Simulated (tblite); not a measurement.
## Calculation, with input and output: C$_{2}$H$_{9}$GaS

System: C$_{2}$H$_{9}$GaS.
Method: GFN2-xTB/xTB (tblite 0.8.0).

The run did not end well.

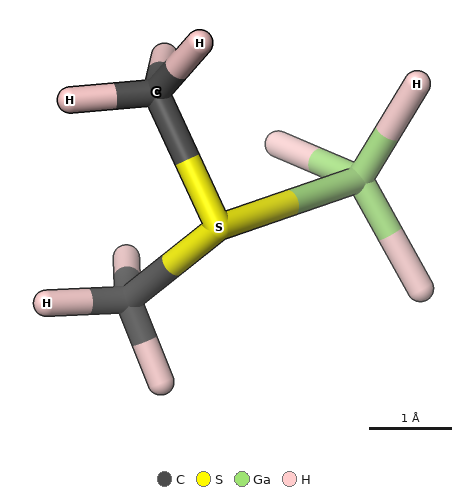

Figure 1. The structure (stick view, seen at a tilt). Sticks mark near contacts. Bond lengths as drawn: C–H 1.09 Å, C–S 1.82 Å, Ga–H 1.54 to 1.56 Å and Ga–S 2.48 Å.

### Outcome

| quantity | value |
| --- | --- |
| outcome | ended with an error |
| hardware | 1 CPU thread, shared host |
| wall time | 14 s |
| peak memory | 0.18 GiB |

### Diagnosis

The run ended with an error. Checks after the run noted: CalculationFailed: SCF not converged in 250 cycles.

### The input
```
{"job": {"kind": "md", "xc": "GFN2-xTB", "basis": "xTB", "temperature": 300, "steps": 2000, "every": 50}, "charge": 0, "multiplicity": 1}
C     -0.379816     1.559996    -0.382148
S     -0.274963     0.364441     0.979729
C     -1.375988    -0.932293     0.344296
Ga     1.835800    -0.631243     0.149756
H      0.063626     1.137687    -1.285825
H     -1.422389     1.819719    -0.540973
H      0.179323     2.438904    -0.070861
H     -1.343842    -1.751102     1.058554
H     -2.384555    -0.534155     0.280265
H     -1.025973    -1.274900    -0.629119
H      2.747379     0.614401     0.181734
H      1.300171    -1.035977    -1.257794
H      2.076840    -1.774991     1.154657
```

The first line tells a small driver script what to run in tblite; the rest is the geometry in Å.

Launched with:
```bash
OMP_NUM_THREADS=1 python <driver script> task.json out
```

### The program's output
```
CalculationFailed: SCF not converged in 250 cycles
```

Hardware used: one thread of Intel Xeon at 2.5 GHz. The machine was shared with other jobs.
